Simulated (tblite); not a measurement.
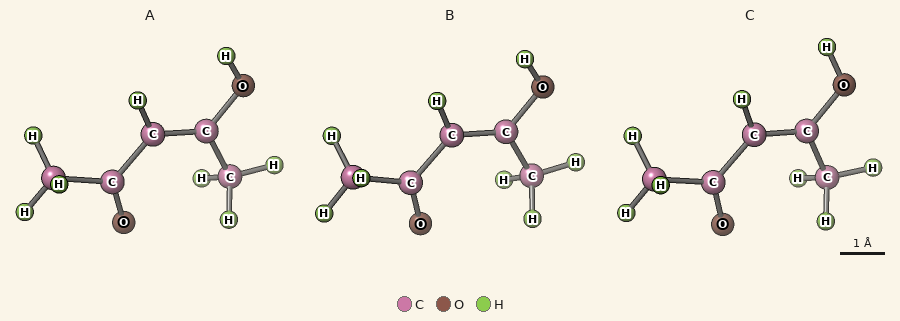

3 geometries from one relaxation of C₅H₈O₂, in shuffled order. Style: ball-and-stick. Shown at a tilt.

These are results of tblite 0.8.0, GFN2-xTB geometry optimisation, gas phase, not measurements. 

### Put them in the order of the run, from the start to the converged end.

C, A, B. They are steps 0, 12, 62, at +10.4 kcal/mol, +0.59 kcal/mol relative to the last. The energy falls by 10.4 kcal/mol in 62 geometry steps. The largest move after the best rigid fit is that of an H atom, 0.32 Å. By element the largest moves are H 0.32 Å, C 0.12 Å, O 0.11 Å. Some distances before and after: H–O 1.012 → 0.967 Å, C–O 1.391 → 1.347 Å, C–H 1.124 → 1.086 Å, C–C 1.316 → 1.349 Å. Bond angles that change, for instance: C–O–H 118.7° → 111.1°, C–C–O 119.0° → 113.0°, H–C–H 114.5° → 109.4°. Among other motions, groups turn about C–O by about 20°. The run took 0.36 s on 1 thread of Intel(R) Xeon(R) Platinum 8375C CPU @ 2.90GHz, on a shared host.
